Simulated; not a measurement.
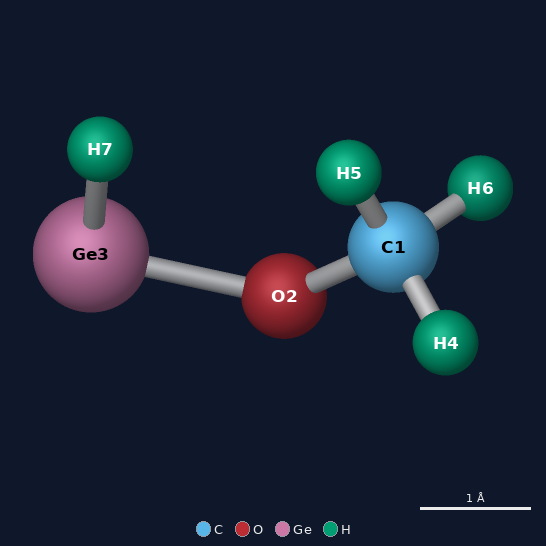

Orthographic view with a scale bar. The computed structure is the end point of a PBE-D4/def2-SVP optimisation. No frequency run is at hand to confirm it as a minimum.

Reconstruct the coordinates (Å) as seen: x to the right, y up, z towards the viewer, origin at the mean of the atomic positions.

```xyz
7
CH4GeO
C    0.80  -0.10   0.08
O   -0.20  -0.55  -0.81
Ge  -1.96  -0.17  -0.79
H    1.27  -0.98   0.58
H    0.39   0.58   0.87
H    1.59   0.43  -0.48
H   -1.88   0.79   0.55
```

Time and hardware: the run behind this (7 atoms in its input) took 7 s (wall time) on 4 threads (processor not recorded). The program was a development build.
